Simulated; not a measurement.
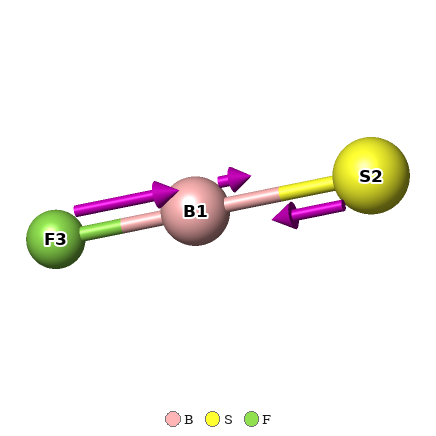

The arrows show one normal mode. Harmonic vibrations computed with RKS PBE0-D4/def2-TZVP at a stationary point of the same level.

**Estimate its harmonic wavenumber.**

756 cm⁻¹; it is mode 3 of 4 counted from the lowest.

The PBE0-D4/def2-TZVP vibrational analysis behind this (3 atoms in its input) took 14 s of wall time on 4 threads of Intel Xeon at 2.5 GHz. The host was shared, so the time is rough. The program was a development build.
